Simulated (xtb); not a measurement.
# Run report: C₂H₇FSSi, single-point calculation

The run: single-point calculation of C₂H₇FSSi, SMILES C[SiH](F)CS. Method and program: PTB, in an applied electric field (xtb 6.7.1 later snapshot).

The geometry was optimised with GFN2-xTB.

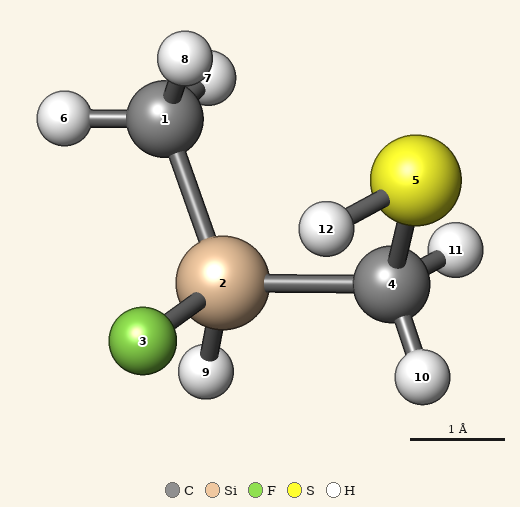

**Figure 1.** The input geometry (ball-and-stick view, seen at a tilt; atoms are numbered from 1 in the order of the input). Bond lengths as drawn: C–H 1.09 Å, C–S 1.83 Å, C–Si 1.89 to 1.91 Å, F–Si 1.62 Å, H–S 1.33 Å and H–Si 1.46 Å.

## Input file (geom.xyz)
```
12

C     -1.487486    -0.679945     0.548998
Si     0.309022    -0.170076     0.822069
F      0.309987     1.310672     1.479488
C      1.247422     0.026455    -0.825377
S      0.365716     1.118549    -2.003784
H     -2.055917    -0.599751     1.471101
H     -1.563537    -1.705507     0.201546
H     -1.968017    -0.045938    -0.193052
H      1.075947    -0.982725     1.754689
H      2.248115     0.433148    -0.688153
H      1.343035    -0.920127    -1.351053
H      0.252613     2.160043    -1.182371
```

Run as:
```bash
xtb geom.xyz --scc --efield 0.001,0.0,0.0 --ptb --chrg 0 --parallel 1 | tee out.txt
```

## What the program printed
```
* xtb version 6.7.1
   ID    Z sym.   atoms
    1    6 C      1, 4
    2   14 Si     2
    3    9 F      3
    4   16 S      5
    5    1 H      6-12

           -------------------------------------------------
          |                Calculation Setup                |
           -------------------------------------------------

          program call               : xtb geom.xyz --scc --efield 0.001,0.0,0.0 --ptb --chrg 0 --parallel 1
          coordinate file            : geom.xyz
          omp threads                :                     1

   --------------------------------------
   --- external electric field / a.u. ---
   x =   0.0010 y =   0.0000 z =   0.0000
   --------------------------------------

           -------------------------------------------------
          |                      P T B                      |
           -------------------------------------------------

                              @@@ @

          ...................................................
          :                      SETUP                      :
          :.................................................:
          :  # atomic orbitals                 100          :
          :  # shells                           46          :
          :  # electrons                        32          :
          :  # open shells                       0          :
          :  max. iterations                     2          :
          :  Hamiltonian                       PTB          :
          :  PC potential                    false          :
          :  electronic temp.          300.0000000     K    :
          :  -> integral cutoff          0.2500000E+02      :
          :  verbosity level                     2          :
          ...................................................

          --- Calculation progress: ---
              1st iteration...
              2nd iteration...
          --- Two-step SCF done. ---

           -------------------------------------------------
          |                Property Printout                |
           -------------------------------------------------

    * Orbital Energies and Occupations

         #    Occupation            Energy/Eh            Energy/eV
      -------------------------------------------------------------
         1        2.0000           -1.3249545             -36.0538
       ...           ...                  ...                  ...
         4        2.0000           -0.7591585             -20.6578
         5        2.0000           -0.6949926             -18.9117
         6        2.0000           -0.5912138             -16.0877
         7        2.0000           -0.5817466             -15.8301
         8        2.0000           -0.5559627             -15.1285
         9        2.0000           -0.5289209             -14.3927
        10        2.0000           -0.5088041             -13.8453
        11        2.0000           -0.5010512             -13.6343
        12        2.0000           -0.4747186             -12.9177
        13        2.0000           -0.4413317             -12.0092
        14        2.0000           -0.4208361             -11.4515
        15        2.0000           -0.3938990             -10.7185
        16        2.0000           -0.3365389              -9.1577 (HOMO)
        17                          0.1118860               3.0446 (LUMO)
        18                          0.1397914               3.8039
        19                          0.1769350               4.8146
        20                          0.1941549               5.2832
        21                          0.1975191               5.3748
        22                          0.2491804               6.7805
        23                          0.2551905               6.9441
        24                          0.2870001               7.8097
        25                          0.2984090               8.1201
        26                          0.3095507               8.4233
        27                          0.3266959               8.8898
       ...                                ...                  ...
       100                        147.0379271            4001.1057
      -------------------------------------------------------------
                  HL-Gap            0.4484248 Eh           12.2023 eV
             Fermi-level            0.0000000 Eh            0.0000 eV

    * Atomic partial charges (q)     Shell populations (p)
    ------------------------------------------------------------------------------------
      #  sym   q                     1          2          3          4          5
    ------------------------------------------------------------------------------------
      1  C    -0.29964               0.56980    0.29390    2.25169    1.04289    0.14137
      2  Si    0.80136               0.60040    0.15339    1.52805    0.33127    0.58553
      3  F    -0.34687               1.33444    0.48156    3.97770    1.53767    0.01550
      4  C    -0.37044               0.59166    0.30680    2.20371    1.03980    0.22846
      5  S     0.20309               1.07521    0.40271    3.27114    0.89878    0.14907
      6  H     0.03530               0.66920    0.13168    0.16382
      7  H     0.03518               0.66841    0.13184    0.16456
      8  H     0.03252               0.66633    0.13730    0.16385
      9  H    -0.06491               0.77365    0.23039    0.06087
     10  H     0.01104               0.68063    0.14081    0.16752
     11  H     0.00918               0.67857    0.14301    0.16925
     12  H    -0.04582               0.67227    0.16209    0.21146
    ------------------------------------------------------------------------------------
      total:   0.00000

Wiberg/Mayer (AO) data.
largest (>0.10) Wiberg bond orders for each atom

 ---------------------------------------------------------------------------
     #   Z sym  total        # sym  WBO       # sym  WBO       # sym  WBO
 ---------------------------------------------------------------------------
     1   6      3.980 --     7      1.021     6      1.020     8      1.009
                             2      0.884
     2  14      3.521 --     3      0.926     9      0.892     1      0.884
                             4      0.872
     3   9      1.011 --     2      0.926
     4   6      4.016 --     5      1.036    11      1.030    10      1.020
                             2      0.872
     5  16      2.111 --     4      1.036    12      1.033
     6   1      1.056 --     1      1.020
     7   1      1.061 --     1      1.021
     8   1      1.057 --     1      1.009
     9   1      1.011 --     2      0.892
    10   1      1.063 --     4      1.020
    11   1      1.085 --     4      1.030
    12   1      1.080 --     5      1.033
 ---------------------------------------------------------------------------

Topologies differ in total number of bonds
Writing topology from bond orders to xtbtopo.mol

 --------------------------------------
    Molecular dipole moment (a.u.)
    X        Y        Z
 --------------------------------------
    0.0101  -0.6511   0.1198
 --------------------------------------
    Total dipole moment (a.u. / Debye):
    0.6621   1.6829

 --------------------------------------
    Molecular quadrupole tensor: (a.u.)
         X         Y         Z
    X    2.7277
    Y   -0.9100    2.3658
    Z   -2.2838   -0.3902   -5.0935

------------------------------------------------------------------------
------------------------------------------------------------------------
 total:
 *  cpu-time:     0 d,  0 h,  0 min,  0.017 sec
 * ratio c/w:     0.999 speedup
 SCF:
 *  cpu-time:     0 d,  0 h,  0 min,  0.016 sec
 * ratio c/w:     0.998 speedup
```

## Standard error
```
normal termination of xtb
```

## Results in brief

```json
{"quantity": "outcome", "value": "converged"}
{"quantity": "electrons treated", "value": "32"}
{"quantity": "HOMO", "value": "−9.16 eV"}
{"quantity": "LUMO", "value": "3.04 eV"}
{"quantity": "dipole moment", "value": "1.68 D"}
{"quantity": "hardware", "value": "1 thread of Arm Neoverse V2, 128 GiB of memory available, shared host"}
{"quantity": "peak memory", "value": "0.073 GiB"}
```
